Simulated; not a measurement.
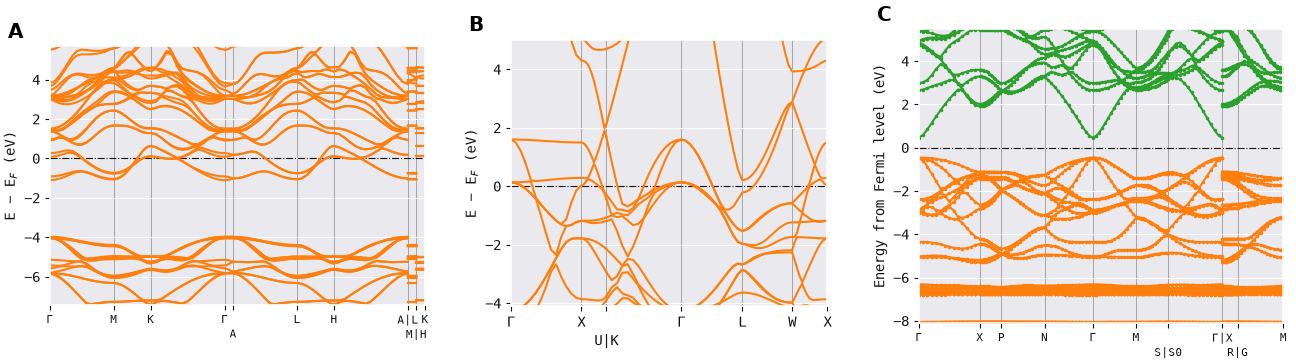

Three computed band structures (energies from the Fermi level, put mid-gap where there is a gap).

Q: Match each plot to its system.
1. Y$_{2}$Cl$_{3}$, space group P6_3/mmc, 10 atoms in the cell; PBE, the program
2. Zn$_{3}$CdSe$_{4}$, space group I-42m (No. 121), 8 atoms in the cell; PBE, the program
3. PdPt, space group Fm-3m, 2 atoms in the cell; PBE, the program

A: A is 1 (Y$_{2}$Cl$_{3}$: metal, path Γ–M–K–Γ–A–L–H–A|L–M|H–K); B is 3 (PdPt: metal, path Γ–X–U|K–Γ–L–W–X); C is 2 (Zn$_{3}$CdSe$_{4}$: gap 0.9 eV, path Γ–X–P–N–Γ–M–S|S0–Γ|X–R|G–M).

Time and hardware: 3 timed runs behind this (PBE single point) took 17 s to 8.6 min of wall time each, on one thread of various Arm Neoverse and Intel Xeon processors. Shared hosts; development build.
